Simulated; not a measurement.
Input of the run:

```
crystal:
  lattice:
    - [3.36319792, 0.0, 0.0]
    - [-1.68159846, 2.91261759, 0.0]
    - [0.0, -1.94174141, 5.62052841]
  atoms:
    - { symbol: Na, position: [0.0, 0.0, 0.0] }
    - { symbol: Pt, position: [0.234, 0.468, 0.702] }
    - { symbol: Pt, position: [0.766, 0.532, 0.298] }
    - { symbol: Rh, position: [0.5, 0.0, 0.5] }
  symmetry: { tolerance: 0.0003 }
kpoints:
  mp_grid: { grid: [10, 10, 10], shift: [0, 0, 0] }
  band_path:
    path:
      - [0.0, 0.0, 0.0]
      - [0.0, 0.0, 0.5]
      - [0.62688267, -0.31344133, 0.5]
      - [0.68655867, -0.37311733, 0.18655867]
      - [0.5, 0.0, 0.0]
      - [0.0, 0.0, 0.0]
      - [0.68655867, -0.34327933, 0.0]
      - [0.65672067, -0.34327933, 0.34327933]
      - [0.5, -0.5, 0.5]
      - [0.0, 0.0, 0.0]
    npoints: 6
magnetization:
  spin_polarized: false
scf:
  occupations: { method: gaussian, width: 0.154 }
  lower_state_search: "off"
  max_iter: 200
hamiltonian:
  pseudopotentials: { kind: paw }
  xc: r2scan
basis:
  ecutwfc: 500
  fft_grid_basis: typed
output:
  forces: true
  stress: true
  eigenvalues: true
  bader: true
  populations: true
  elf: true
  write_potential: true
  volumetric_format: npy
  dos:
    e_range: [-12, 8]
    de: 0.05
    projected: { site_lists: { Na: [Na], Pt: [Pt], Rh: [Rh] } }
checkpoint:
  read: saved_state
```

What will the band structure look like? The path is Γ–T–H2–H0–L–Γ–S0–S2–F–Γ.

A metal: bands cross the Fermi level along this path. The last band that the electron count would fill rises to 0.31 eV above the Fermi level at L, leaving holes there, and the next band dips to 0.64 eV below it between Γ and S0, holding electrons: an overlap of 0.94 eV. At S2 the nearest levels lie 1.12 eV below and 0.88 eV above the Fermi level.

The structure was built from a prototype or by substitution, so it need not be a known phase. The atoms aren't at rest in this cell (largest force 7.2 eV/Å), so the relaxed material can differ. The cell is at 96 GPa in this functional. Spin-orbit coupling is left out, which matters for Pt.

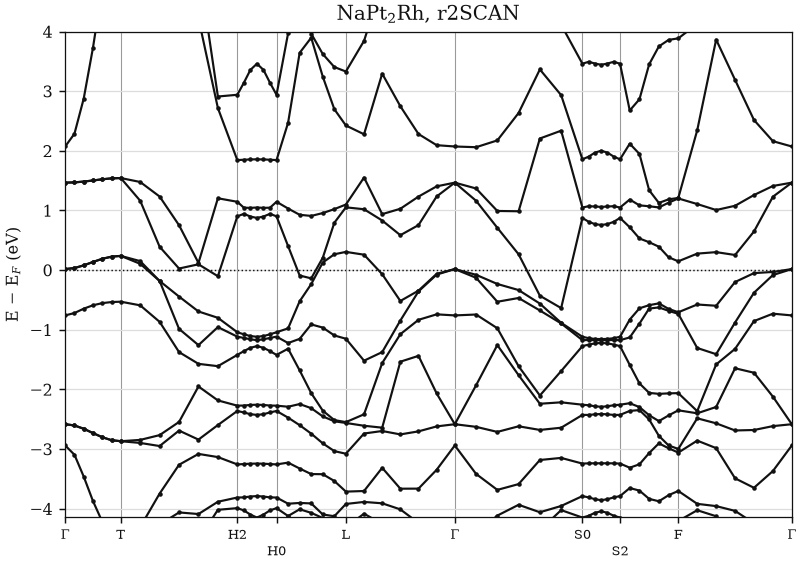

Band structure. Energies are counted from the Fermi level. The path runs straight from each named point to the next. The path has few k points, so lines between them are rough.

Figure made from data computed with an electronic-structure code.

Time and hardware: the run behind this (4 atoms in its input) took 68 s of wall time on one thread (processor not recorded). The program was a development build.
